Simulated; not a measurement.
# Amorphous carbon: a cell of the computed structure

Amorphous carbon at 1.98 g/cm³. 100 atoms were melted at 5500 K with the LCBOP potential of Los and Fasolino (2003) and cooled to 300 K at 100 K/ps. After that cell and atoms were relaxed with PBEsol, which took the density from 1.74 to 1.98 g/cm³. The frame is the periodic cell.

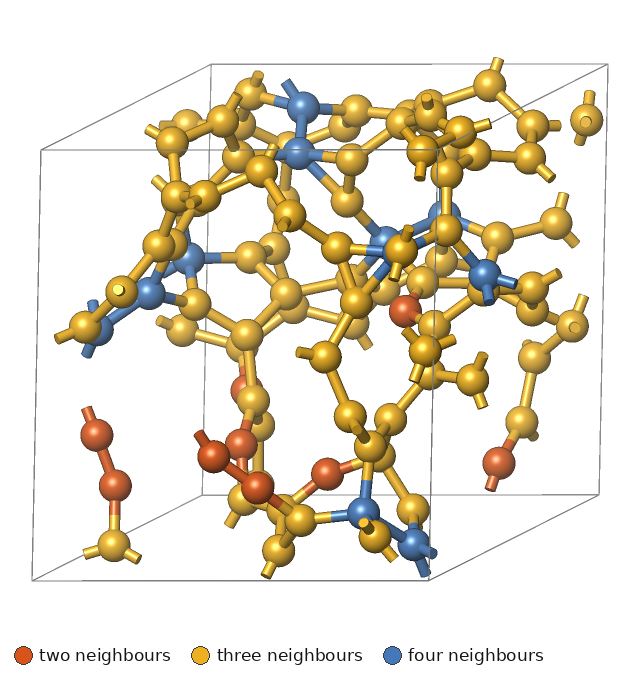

80 % of the atoms have three neighbours, 11 % four and 9 % two. Sticks that end in the air lead to the next copy of the cell.

Run time: 2.4 min on 4 threads of AMD EPYC 9R45 (Zen 5), shared host (cell relaxation, PBEsol, C, 100 atoms, k-mesh 1×1×1, cutoff 420 eV).
